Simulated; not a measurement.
# SiPbI2: what a guessed cell relaxes into, part 2 of 4

Aim: relax a trial structure of SiPbI2 and see where it ends.

DFT PBE, scalar-relativistic, plane waves, PAW. The steps go on from the part before.

### 3 Coarse relaxation

Contents of input.yaml:

```yaml
crystal:
  lattice:
    - [4.22479338, 0.0, 0.0]
    - [-2.11239669, 3.65877839, 0.0]
    - [0.0, 0.0, 9.49940803]
  atoms:
    - { symbol: Si, position: [0.0, 0.0, 0.5] }
    - { symbol: Pb, position: [0.0, 0.0, 0.0] }
    - { symbol: I, position: [0.0, 0.0, 0.24924036] }
    - { symbol: I, position: [0.0, 0.0, 0.75075964] }
basis:
  ecutwfc: 420
kpoints:
  mp_grid: { grid: [6, 6, 2] }
hamiltonian:
  xc: pbe
scf:
  occupations: { method: gaussian, width: 0.1 }
  lower_state_search: "off"
output:
  forces: true
  stress: true
  eigenvalues: true
relax:
  adjacent_minimum: "off"
  f_tol: 0.04
  max_steps: 70
  cell: { stress_tol: 0.4 }
```

Command:

```console
$ dft run input.yaml --threads 1 --pin off --max-ram 2560MiB --backend cpu --events-out ev --progress --plain --runs-dir out
```

The program printed:

```text
Warning: RAYON_NUM_THREADS=1 ignored (pool sized by the plan → 1); use --threads N
Engine: dft, x86_64-unknown-linux-gnu
Pseudopotentials: kind: paw
Pseudopotential: Si, paw, valence charge 4, recommended cutoff 420 eV (normal), Si.paw
Pseudopotential: Pb, paw, valence charge 14, recommended cutoff 420 eV (normal), Pb.paw
Pseudopotential: I, paw, valence charge 17, recommended cutoff 420 eV (normal), I.paw
Functional definition: PBE
  parameter kappa = 0.804
  parameter beta = 0.06672455060314922
  exchange = pbe_x(kappa = kappa, mu = beta*pi^2/3)
  correlation = pbe_c(beta = beta)
Crystal: 4 atoms, lattice volume = 146.838 Å³
Basis set: ecut = 420 eV, 2869 PW (Γ), exchange–correlation on 60×60×128 points (8 copies of the dense FFT grid, shifted against one another)
Bands: 32, of which v1, the nominal top of the filled ones, is band 26 counted from 1 (25 counted from 0)
Symmetry: 24 space group operations
Space group: P6/mmm (ITA 191), of the structure as read, at distance tolerance 5.3e-5 Å
k-points: 14 of 72
Non-local potential: Si, projectors of the file, l = 0: 2, l = 1: 2, l = 2: 2
Non-local potential: Pb, projectors of the file, l = 0: 2, l = 1: 2, l = 2: 2, l = 3: 2
Non-local potential: I, projectors of the file, l = 0: 2, l = 1: 2, l = 2: 2, l = 3: 2
PAW form: soft (Blöchl's): semilocal exchange-correlation on the pseudo side does not see the compensation charge
PAW one-centre angular grid: Si, 110 points (default); XC on 64 Gauss nodes
PAW one-centre angular grid: Pb, 590 points (default); XC on 64 Gauss nodes
PAW one-centre angular grid: I, 590 points (default); XC on 64 Gauss nodes
Initial density: superposition of atomic densities (neutral atoms: chi_scale 0, normalization atom), corrected by the library's trained network
Initial wavefunctions: pseudopotential atomic-orbital guess
Functional: x = pbe(κ = 0.804, μ = 0.2195149727645171), c = pbe(β = 0.06672455060314922)
SCF iter   1: F=—  HF=-27561.085646 eV  |F-HF|=—  |Δ(HF+E_count)|=         —  Δρ=4.95e-3  dr2=2.89e-1  ethr=1.77e-3  ⟨swp⟩=10.8  Hψ=2802  notcnv=0
preconditioner: auto → LDOS  [insulator: Δε(μ)=0.184 eV  Ē_g=7.520 eV  σ=0.100 eV  W_gap=0.58  n_scr=36 (ndim 8)  ℏωp=13.0 eV  f_vac=0.026  D(μ)=1.42/eV (n_scr^D=4)  ε∞_Penn≈4.0  β→1.0]
SCF iter   2: F=—  HF=-27561.067417 eV  |F-HF|=—  |Δ(HF+E_count)|=   1.82e-2  Δρ=3.67e-3  dr2=1.08e-1  ethr=5.55e-4  ⟨swp⟩=4.5  Hψ=995  notcnv=0  defer=19
SCF iter   3: F=—  HF=-27561.053147 eV  |F-HF|=—  |Δ(HF+E_count)|=   1.43e-2  Δρ=1.03e-3  dr2=1.99e-3  ethr=2.07e-4  ⟨swp⟩=4.4  Hψ=927  notcnv=0  defer=19
SCF iter   4: F=—  HF=-27561.052727 eV  |F-HF|=—  |Δ(HF+E_count)|=   4.20e-4  Δρ=3.41e-4  dr2=2.76e-4  ethr=3.83e-6  ⟨swp⟩=3.0  Hψ=839  notcnv=0  defer=19
SCF iter   5: F=—  HF=-27561.052702 eV  |F-HF|=—  |Δ(HF+E_count)|=   2.55e-5  Δρ=7.35e-5  dr2=1.45e-5  ethr=5.31e-7  ⟨swp⟩=2.3  Hψ=831  notcnv=0  defer=19
SCF iter   6: F=—  HF=-27561.052700 eV  |F-HF|=—  |Δ(HF+E_count)|=   1.87e-6  Δρ=2.19e-5  dr2=8.64e-7  ethr=2.78e-8  ⟨swp⟩=2.4  Hψ=687  notcnv=0  defer=19
SCF iter   7: F=-27561.052700 eV  HF=-27561.052700 eV  |F-HF|=1.19e-8  |Δ(HF+E_count)|=   1.20e-7  Δρ=4.47e-6  dr2=3.99e-8  ethr=1.92e-10  ⟨swp⟩=15.2  Hψ=2642  notcnv=0
SCF 1 converged in 7 iterations: F = -27561.052700 eV  dr2 = 3.99e-8
relax step   1: F+E_penalty+E_count = -27561.05270000 eV  Δ(F+E_penalty+E_count) = +0.000e0 eV  max|allowed force component| = 6.311e0 eV/Å  Δτ_max = 0.0000 Å  P = +18.688 GPa  Ω = 146.838 Å³  (7 SCF iters, dr2 threshold 1.00e-7 eV, accepted)
Crystal: 4 atoms, lattice volume = 153.179 Å³
Basis set: ecut = 420 eV, 2955 PW (Γ), exchange–correlation on 60×60×128 points (8 copies of the dense FFT grid, shifted against one another)
Initial density: handed on by an earlier stage of this run
Initial wavefunctions: those handed on with the density
iter 1 solved again at ethr=1.23e-3 eV; its pass at ethr=3.10e-3 eV (dr2=6.38e-1 eV) is discarded
SCF iter   1: F=—  HF=-27563.969303 eV  |F-HF|=—  |Δ(HF+E_count)|=         —  Δρ=6.99e-3  dr2=6.50e-1  ethr=1.23e-3  ⟨swp⟩=1.3  Hψ=2934  notcnv=0
preconditioner: auto → LDOS  [metal: Δε(μ)=0.094 eV  Ē_g=7.228 eV  σ=0.100 eV  W_gap=0.47  n_scr=36 (ndim 8)  ℏωp=12.7 eV  f_vac=0.014  D(μ)=1.13/eV (n_scr^D=2)  β→1.0]
SCF iter   2: F=—  HF=-27564.012268 eV  |F-HF|=—  |Δ(HF+E_count)|=   4.30e-2  Δρ=6.82e-3  dr2=1.03e0  ethr=1.23e-3  ⟨swp⟩=4.8  Hψ=763  notcnv=0
SCF iter   3: F=—  HF=-27563.902745 eV  |F-HF|=—  |Δ(HF+E_count)|=   1.10e-1  Δρ=1.65e-3  dr2=4.55e-2  ethr=1.23e-3  ⟨swp⟩=4.1  Hψ=663  notcnv=0  defer=4
SCF iter   4: F=—  HF=-27563.900717 eV  |F-HF|=—  |Δ(HF+E_count)|=   2.03e-3  Δρ=4.81e-4  dr2=3.17e-3  ethr=8.75e-5  ⟨swp⟩=1.7  Hψ=548  notcnv=0  defer=4
SCF iter   5: F=—  HF=-27563.900605 eV  |F-HF|=—  |Δ(HF+E_count)|=   1.13e-4  Δρ=1.68e-4  dr2=9.02e-5  ethr=6.09e-6  ⟨swp⟩=1.9  Hψ=473  notcnv=0  defer=4
SCF iter   6: F=—  HF=-27563.900666 eV  |F-HF|=—  |Δ(HF+E_count)|=   6.15e-5  Δρ=1.07e-4  dr2=1.79e-4  ethr=1.73e-7  ⟨swp⟩=2.6  Hψ=837  notcnv=0  defer=4
SCF iter   7: F=—  HF=-27563.900657 eV  |F-HF|=—  |Δ(HF+E_count)|=   9.46e-6  Δρ=4.02e-5  dr2=3.44e-5  ethr=1.73e-7  ⟨swp⟩=1.9  Hψ=502  notcnv=0  defer=4
SCF iter   8: F=—  HF=-27563.900655 eV  |F-HF|=—  |Δ(HF+E_count)|=   2.07e-6  Δρ=1.55e-5  dr2=5.55e-6  ethr=6.62e-8  ⟨swp⟩=1.6  Hψ=453  notcnv=0  defer=4
SCF iter   9: F=-27563.900654 eV  HF=-27563.900654 eV  |F-HF|=1.66e-7  |Δ(HF+E_count)|=   3.69e-7  Δρ=3.21e-6  dr2=1.87e-7  ethr=7.69e-10  ⟨swp⟩=10.8  Hψ=2225  notcnv=0
SCF 2 converged in 9 iterations: F = -27563.900654 eV  dr2 = 1.87e-7
relax step   2: F+E_penalty+E_count = -27563.90065423 eV  Δ(F+E_penalty+E_count) = -2.848e0 eV  max|allowed force component| = 1.116e0 eV/Å  Δτ_max = 0.1197 Å  P = +8.591 GPa  Ω = 153.179 Å³  energy of the carried Pulay correction = -7.174e-4 eV  (9 SCF iters, dr2 threshold 4.00e-7 eV, accepted)
Crystal: 4 atoms, lattice volume = 156.675 Å³
Basis set: ecut = 420 eV, 3029 PW (Γ), exchange–correlation on 60×60×128 points (8 copies of the dense FFT grid, shifted against one another)
iter 1 solved again at ethr=3.44e-4 eV; its pass at ethr=3.10e-3 eV (dr2=1.79e-1 eV) is discarded
SCF iter   1: F=—  HF=-27565.039969 eV  |F-HF|=—  |Δ(HF+E_count)|=         —  Δρ=5.95e-3  dr2=1.85e-1  ethr=3.44e-4  ⟨swp⟩=1.4  Hψ=2775  notcnv=0
preconditioner: auto → Kerker (q_TF=auto, 2.270 Å⁻¹)  [metal: Δε(μ)=0.030 eV  Ē_g=6.964 eV  σ=0.100 eV  W_gap=0.17  n_scr=36 (ndim 8)  ℏωp=12.6 eV  f_vac=0.010  D(μ)=4.86/eV (n_scr^D=36)]
SCF iter   2: F=—  HF=-27565.007505 eV  |F-HF|=—  |Δ(HF+E_count)|=   3.25e-2  Δρ=3.15e-3  dr2=6.18e-2  ethr=3.44e-4  ⟨swp⟩=2.2  Hψ=478  notcnv=0
SCF iter   3: F=—  HF=-27564.992163 eV  |F-HF|=—  |Δ(HF+E_count)|=   1.53e-2  Δρ=9.96e-4  dr2=7.44e-3  ethr=1.19e-4  ⟨swp⟩=2.2  Hψ=605  notcnv=0
SCF iter   4: F=—  HF=-27564.990931 eV  |F-HF|=—  |Δ(HF+E_count)|=   1.23e-3  Δρ=4.22e-4  dr2=1.15e-3  ethr=1.43e-5  ⟨swp⟩=1.4  Hψ=535  notcnv=0
SCF iter   5: F=—  HF=-27564.990926 eV  |F-HF|=—  |Δ(HF+E_count)|=   4.47e-6  Δρ=1.79e-4  dr2=8.83e-5  ethr=2.21e-6  ⟨swp⟩=2.0  Hψ=603  notcnv=0
SCF iter   6: F=—  HF=-27564.991029 eV  |F-HF|=—  |Δ(HF+E_count)|=   1.02e-4  Δρ=5.97e-5  dr2=9.19e-6  ethr=1.70e-7  ⟨swp⟩=3.0  Hψ=918  notcnv=0  defer=1
SCF iter   7: F=—  HF=-27564.991038 eV  |F-HF|=—  |Δ(HF+E_count)|=   9.41e-6  Δρ=1.42e-5  dr2=4.81e-7  ethr=1.77e-8  ⟨swp⟩=2.0  Hψ=604  notcnv=0  defer=1
SCF iter   8: F=-27564.991038 eV  HF=-27564.991038 eV  |F-HF|=1.49e-8  |Δ(HF+E_count)|=   4.36e-7  Δρ=5.10e-6  dr2=1.10e-7  ethr=7.69e-10  ⟨swp⟩=11.4  Hψ=2178  notcnv=0
SCF 3 converged in 8 iterations: F = -27564.991038 eV  dr2 = 1.10e-7
relax step   3: F+E_penalty+E_count = -27564.99103839 eV  Δ(F+E_penalty+E_count) = -1.090e0 eV  max|allowed force component| = 1.191e0 eV/Å  Δτ_max = 0.0163 Å  P = +4.470 GPa  Ω = 156.675 Å³  energy of the carried Pulay correction = -1.100e-3 eV  (8 SCF iters, dr2 threshold 4.00e-7 eV, accepted)
[... from here on, the SCF cycles and remarks between the steps are left out ...]
relax step   4: F+E_penalty+E_count = -27565.83846339 eV  Δ(F+E_penalty+E_count) = -8.474e-1 eV  max|allowed force component| = 4.864e-1 eV/Å  Δτ_max = 0.0317 Å  P = +2.319 GPa  Ω = 155.016 Å³  energy of the carried Pulay correction = -9.197e-4 eV  (7 SCF iters, dr2 threshold 4.00e-7 eV, accepted)
relax step   5: F+E_penalty+E_count = -27566.21124296 eV  Δ(F+E_penalty+E_count) = -3.728e-1 eV  max|allowed force component| = 3.141e-1 eV/Å  Δτ_max = 0.0231 Å  P = +0.289 GPa  Ω = 150.930 Å³  energy of the carried Pulay correction = -4.665e-4 eV  (8 SCF iters, dr2 threshold 4.00e-7 eV, accepted)
relax step   6: F+E_penalty+E_count = -27566.25508631 eV  Δ(F+E_penalty+E_count) = -4.384e-2 eV  max|allowed force component| = 1.869e-1 eV/Å  Δτ_max = 0.0202 Å  P = -0.015 GPa  Ω = 145.634 Å³  energy of the carried Pulay correction = +1.398e-4 eV  (7 SCF iters, dr2 threshold 4.00e-7 eV, accepted)
relax step   7: F+E_penalty+E_count = -27566.26518486 eV  Δ(F+E_penalty+E_count) = -1.010e-2 eV  max|allowed force component| = 1.459e-2 eV/Å  Δτ_max = 0.0168 Å  P = +0.091 GPa  Ω = 142.486 Å³  energy of the carried Pulay correction = +5.105e-4 eV  (7 SCF iters, dr2 threshold 4.00e-7 eV, accepted)
relax step   8: F+E_penalty+E_count = -27566.26815497 eV  Δ(F+E_penalty+E_count) = -2.970e-3 eV  max|allowed force component| = 9.721e-2 eV/Å  Δτ_max = 0.0061 Å  P = +0.201 GPa  Ω = 140.339 Å³  energy of the carried Pulay correction = +7.682e-4 eV  (7 SCF iters, dr2 threshold 4.00e-7 eV, accepted)
relax step   9: F+E_penalty+E_count = -27566.28464701 eV  Δ(F+E_penalty+E_count) = -1.649e-2 eV  max|allowed force component| = 4.140e-1 eV/Å  Δτ_max = 0.0068 Å  P = +0.743 GPa  Ω = 134.117 Å³  energy of the carried Pulay correction = +1.537e-3 eV  (9 SCF iters, dr2 threshold 4.00e-7 eV, accepted)
relax step  10: F+E_penalty+E_count = -27566.31338542 eV  Δ(F+E_penalty+E_count) = -2.874e-2 eV  max|allowed force component| = 4.274e-1 eV/Å  Δτ_max = 0.0004 Å  P = +0.714 GPa  Ω = 127.625 Å³  energy of the carried Pulay correction = +2.376e-3 eV  (7 SCF iters, dr2 threshold 4.00e-7 eV, accepted)
relax step  11: F+E_penalty+E_count = -27566.04973143 eV  Δ(F+E_penalty+E_count) = +2.637e-1 eV  max|allowed force component| = 1.555e-1 eV/Å  Δτ_max = 0.0209 Å  P = +2.686 GPa  Ω = 117.606 Å³  energy of the carried Pulay correction = +3.753e-3 eV  (9 SCF iters, dr2 threshold 4.00e-7 eV, rejected (line search))
relax step  12: F+E_penalty+E_count = -27566.33657043 eV  Δ(F+E_penalty+E_count) = -2.319e-2 eV  max|allowed force component| = 1.531e-1 eV/Å  Δτ_max = 0.0333 Å  P = -1.044 GPa  Ω = 131.194 Å³  energy of the carried Pulay correction = +1.910e-3 eV  (11 SCF iters, accepted)
relax step  13: F+E_penalty+E_count = -27566.35158303 eV  Δ(F+E_penalty+E_count) = -1.501e-2 eV  max|allowed force component| = 8.622e-2 eV/Å  Δτ_max = 0.0398 Å  P = +0.420 GPa  Ω = 126.358 Å³  energy of the carried Pulay correction = +2.545e-3 eV  (6 SCF iters, dr2 threshold 4.00e-7 eV, accepted)
relax step  14: F+E_penalty+E_count = -27566.35507909 eV  Δ(F+E_penalty+E_count) = -3.496e-3 eV  max|allowed force component| = 6.558e-3 eV/Å  Δτ_max = 0.0122 Å  P = -0.056 GPa  Ω = 127.441 Å³  energy of the carried Pulay correction = +2.401e-3 eV  (6 SCF iters, dr2 threshold 4.00e-7 eV, accepted)
relax step  15: F+E_penalty+E_count = -27566.44212846 eV  Δ(F+E_penalty+E_count) = -8.705e-2 eV  max|allowed force component| = 4.134e-2 eV/Å  Δτ_max = 0.0000 Å  P = +0.941 GPa  Ω = 127.441 Å³  stress off target by 2.94e0 GPa  SCF on the basis re-selected at this cell (its energy is not comparable with the rows above)  (7 SCF iters)
relax step  16: F+E_penalty+E_count = -27566.46574868 eV  Δ(F+E_penalty+E_count) = -2.362e-2 eV  max|allowed force component| = 4.012e-2 eV/Å  Δτ_max = 0.0064 Å  P = +0.388 GPa  Ω = 128.589 Å³  energy of the carried Pulay correction = -1.273e-4 eV  (6 SCF iters, dr2 threshold 4.00e-7 eV, accepted)
relax step  17: F+E_penalty+E_count = -27566.46784538 eV  Δ(F+E_penalty+E_count) = -2.097e-3 eV  max|allowed force component| = 7.451e-3 eV/Å  Δτ_max = 0.0104 Å  P = +0.007 GPa  Ω = 130.106 Å³  energy of the carried Pulay correction = -3.021e-4 eV  (5 SCF iters, dr2 threshold 4.00e-7 eV, accepted)
Basis set: ecut = 420 eV, 2531 PW (Γ), exchange–correlation on 48×48×180 points (8 copies of the dense FFT grid, shifted against one another)
iter 1 solved again at ethr=3.70e-7 eV; its pass at ethr=3.10e-3 eV (dr2=1.93e-4 eV) is discarded
SCF iter   1: F=—  HF=-27566.464722 eV  |F-HF|=—  |Δ(HF+E_count)|=         —  Δρ=3.96e-4  dr2=4.67e-6  ethr=3.70e-7  ⟨swp⟩=3.1  Hψ=3243  notcnv=0
preconditioner: auto → Resta (q_TF=auto, 2.342 Å⁻¹)  ε∞=3.4  [insulator: Δε(μ)=0.303 eV  Ē_g=11.917 eV  σ=0.100 eV  W_gap=0.51  n_scr=38 (ndim 8)  ℏωp=18.4 eV  f_vac=0.000  D(μ)=1.03/eV (n_scr^D=4)  ε∞_Penn≈3.4]
SCF iter   2: F=—  HF=-27566.467285 eV  |F-HF|=—  |Δ(HF+E_count)|=   2.56e-3  Δρ=2.00e-4  dr2=1.31e-6  ethr=8.98e-9  ⟨swp⟩=2.0  Hψ=580  notcnv=0
SCF iter   3: F=—  HF=-27566.468145 eV  |F-HF|=—  |Δ(HF+E_count)|=   8.60e-4  Δρ=1.53e-5  dr2=7.38e-7  ethr=2.51e-9  ⟨swp⟩=2.0  Hψ=573  notcnv=0
SCF iter   4: F=—  HF=-27566.468149 eV  |F-HF|=—  |Δ(HF+E_count)|=   3.87e-6  Δρ=4.03e-6  dr2=5.65e-8  ethr=1.42e-9  ⟨swp⟩=1.8  Hψ=479  notcnv=0
SCF iter   5: F=—  HF=-27566.468149 eV  |F-HF|=—  |Δ(HF+E_count)|=   1.86e-7  Δρ=1.37e-6  dr2=7.00e-9  ethr=1.09e-10  ⟨swp⟩=1.5  Hψ=455  notcnv=0
SCF iter   6: F=-27566.468149 eV  HF=-27566.468149 eV  |F-HF|=1.96e-10  |Δ(HF+E_count)|=   3.64e-9  Δρ=4.28e-7  dr2=5.30e-10  ethr=4.92e-12  ⟨swp⟩=7.1  Hψ=1889  notcnv=0
SCF 18 converged in 6 iterations: F = -27566.468149 eV  dr2 = 5.30e-10
relax step  18: F+E_penalty+E_count = -27566.46814922 eV  Δ(F+E_penalty+E_count) = -3.038e-4 eV  max|allowed force component| = 7.342e-3 eV/Å  Δτ_max = 0.0000 Å  P = +0.006 GPa  Ω = 130.106 Å³  stress off target by 5.12e-2 GPa  SCF on the basis re-selected at this cell (its energy is not comparable with the rows above)  (6 SCF iters)
basis re-selected at this cell: Δ(F+E_penalty+E_count) = -3.038e-4 eV, ΔP = -0.001 GPa vs the last step (what re-selecting the basis moved, of the pressure what is left beyond the Pulay correction that the steps carried, after the strain that the cell walked since its last selection, with what the two solves' SCF thresholds leave and, on support functions, any second-order correction that the steps lacked; it is no measure of the basis error at this ecutwfc). The dense FFT grid was sized anew with the basis: this SCF ran on 24×24×90 points, the steps before it on 24×24×81, so part of this shift can come from that change (see relax.cell in the input reference). This SCF's stress stands 5.12e-2 GPa from its target on what of the cell is left free (relax.cell.stress_tol is 4.00e-1 GPa) and its largest allowed force component is 7.34e-3 eV/Å (relax.f_tol is 4.00e-2 eV/Å): within both
SCF converged after 6 iterations
Free energy (F): -27566.468149 eV
Harris-Foulkes:  -27566.468149 eV  (|F-HF|=1.96e-10)
Internal energy: -27566.463014 eV  (E = F + TS)
E sigma→0 (E₀):  -27566.465582 eV
Entropy (-TS):   -0.005135 eV (-1.284 meV/atom)
Fermi energy:    7.446711 eV
--- Per-component energies (eV) ---
  E_band       = -794.960379
  E_kinetic    = 700.114935
  E_local      = -5646.740192  (includes V_loc(G=0)·N_el)
  E_nonlocal   = 191.907512
  E_hartree    = 2777.990043
  E_xc         = -529.590755
  E_vxc        = -432.863480  (∫ρ·V_xc dr)
  E_paw        = -20546.262769  (= ΣΔE_a)
  E_vpaw       = -1163.359530  (= ΣTr[D̂ρ^β])
  E_aug_tail   = 0.000073  (compensation charges beyond the density's cutoff)
  E_ewald      = -4513.881861
  E_smearing   = -0.005135  (= −TS)
  E_closure    = -0.000000  (closes the sum)
  Σ components = -27566.468149   (vs F -27566.468149, Δ=0.00e0)
--- Forces (eV/Å), atoms counted from 1 ---
  atom   1  Si    -0.00000000    -0.00000000     0.00000000
  atom   2  Pb     0.00000000     0.00000000     0.00000000
  atom   3  I      0.00000000    -0.00000000    -0.00734182
  atom   4  I     -0.00000000     0.00000000     0.00734182
  max |Σ_I F_I| component: 2.07e-33 eV/Å
--- Stress (GPa, compression-positive) ---
       -0.015972       0.000000      -0.000000
        0.000000      -0.015972      -0.000000
       -0.000000      -0.000000       0.051228
  P = ⅓ Tr σ = 0.0064 GPa (0.064 kbar)
--- Band table (eV; the first three rows and the last of 14) ---
  k-point 0: bands = ["-37.7058", "-37.7058", "-37.6853", "-37.6853", "-37.6853", "-37.6853", "-37.6496", "-37.6496", "-37.6496", "-37.6496", "-9.4877", "-9.3460", "-9.3460", "-9.2624", "-9.2624", "-6.3550", "-6.2896", "-2.4568", "-0.5371", "2.3167", "5.0035", "6.8747", "8.2027", "8.2027", "8.2740", "8.2740", "10.9728", "11.9967", "11.9967", "14.1680", "14.6351", "14.6351"]
  k-point 1: bands = ["-37.7058", "-37.7058", "-37.6853", "-37.6853", "-37.6853", "-37.6853", "-37.6496", "-37.6496", "-37.6496", "-37.6496", "-9.4877", "-9.3460", "-9.3460", "-9.2624", "-9.2624", "-6.3373", "-6.3088", "-2.4196", "-0.6691", "3.0592", "3.7314", "8.2192", "8.2192", "8.2565", "8.2565", "8.5131", "9.4668", "12.0042", "12.0042", "14.2039", "14.6102", "14.6102"]
  k-point 2: bands = ["-37.7045", "-37.7045", "-37.6861", "-37.6861", "-37.6855", "-37.6855", "-37.6494", "-37.6494", "-37.6471", "-37.6471", "-9.4558", "-9.3500", "-9.2953", "-9.2845", "-9.2700", "-6.0595", "-5.9978", "-2.0264", "-0.1785", "2.6304", "5.2782", "6.3257", "6.4049", "7.2923", "7.7478", "7.8266", "9.9782", "11.2582", "11.2607", "11.4517", "13.5909", "14.5664"]
  k-point 13: bands = ["-37.7001", "-37.7000", "-37.6876", "-37.6876", "-37.6876", "-37.6876", "-37.6438", "-37.6438", "-37.6438", "-37.6438", "-9.3516", "-9.3516", "-9.3174", "-9.2353", "-9.2353", "-4.6514", "-4.6123", "0.7317", "1.7166", "3.6602", "3.6602", "3.7129", "3.7129", "4.7907", "5.8902", "6.6904", "6.6904", "6.8598", "6.8598", "11.3131", "11.3464", "12.8952"]
--- Relaxed structure (16 steps of the walk, 15 accepted, 2 SCFs on fresh bases) ---
  F+E_penalty+E_count = -27566.46814922 eV   max|allowed force component| = 7.342e-3 eV/Å   (the final SCF, on the basis selected at the relaxed cell)
  cell:  # Å, volume = 130.1064 Å³
    - [3.4838289070817856, 6.297692038396276e-32, -4.524056321077149e-33]
    - [-1.7419144535408928, 3.017084335971403, 4.2655241451217024e-33]
    - [-1.0172297931686358e-32, 5.2017432618230875e-33, 12.378113511369403]
  atoms:
    - { symbol: Si, position: [3.014071311818712e-35, 1.3689228964749147e-35, 0.4999999999999999] }
    - { symbol: Pb, position: [2.946696501346129e-35, 1.1412420767676354e-35, 1.8261385030502862e-19] }
    - { symbol: I, position: [-2.5328584795975555e-34, 1.6729774586908404e-34, 0.2665469235141923] }
    - { symbol: I, position: [1.9367816982810764e-34, -1.9239939560150915e-34, 0.7334530764858072] }
```

It took 96 s on 1 thread of Intel Xeon Platinum 8259CL at 2.50GHz (Skylake/Cascade Lake), shared host; peak memory 0.49 GiB.

Relaxation path:

```csv
step,energy from step 1 (eV/cell),largest force component (eV/Å),pressure (GPa),volume (Å³)
1,0.0000,6.3114,18.69,146.84
2,-2.8480,1.1157,8.59,153.18
3,-3.9383,1.1907,4.47,156.67
4,-4.7858,0.4864,2.32,155.02
5,-5.1585,0.3141,0.29,150.93
6,-5.2024,0.1869,-0.02,145.63
7,-5.2125,0.0146,0.09,142.49
8,-5.2155,0.0972,0.20,140.34
9,-5.2319,0.4140,0.74,134.12
10,-5.2607,0.4274,0.71,127.63
11,-4.9970,0.1555,2.69,117.61
12,-5.2839,0.1531,-1.04,131.19
13,-5.2989,0.0862,0.42,126.36
14,-5.3024,0.0066,-0.06,127.44
15,-5.3894,0.0413,0.94,127.44
16,-5.4130,0.0401,0.39,128.59
17,-5.4151,0.0075,0.01,130.11
18,-5.4154,0.0073,0.01,130.11
```

Step 1 is the start. Steps 15, 18 each repeat the geometry before them on a plane-wave basis chosen anew, so the energy can jump there without any move. Step 11 was tried and not accepted.

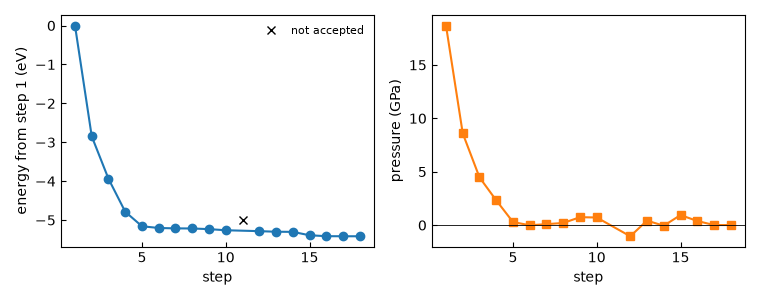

Energy and pressure along the relaxation.

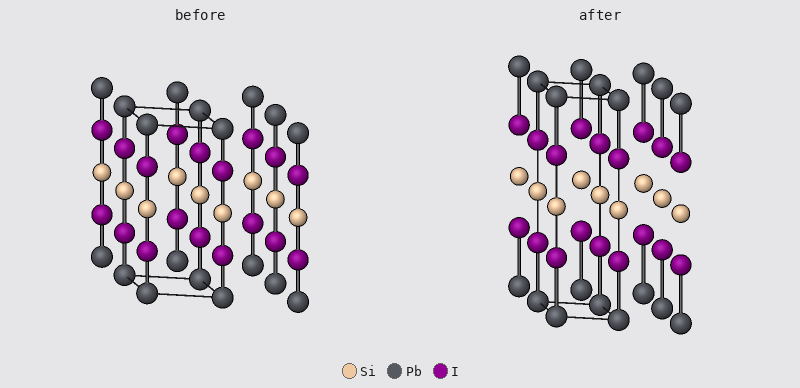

The structure before (left) and after (right) the relaxation, drawn at the same scale.

|  | before | after | change |
| --- | --- | --- | --- |
| a (Å) | 4.225 | 3.484 | -17.5 % |
| b (Å) | 4.225 | 3.484 | -17.5 % |
| c (Å) | 9.499 | 12.378 | +30.3 % |
| volume (Å³/atom) | 36.71 | 32.53 | -11.4 % |
| shortest distance (Å) | 2.368 | 2.890 | +22.1 % |
| space group (0.01 Å) | P6/mmm | P6/mmm | same |

The run keeps the 24 symmetry operations of the start, so it could not have lowered the symmetry.

(Continued in part 3 of 4.)
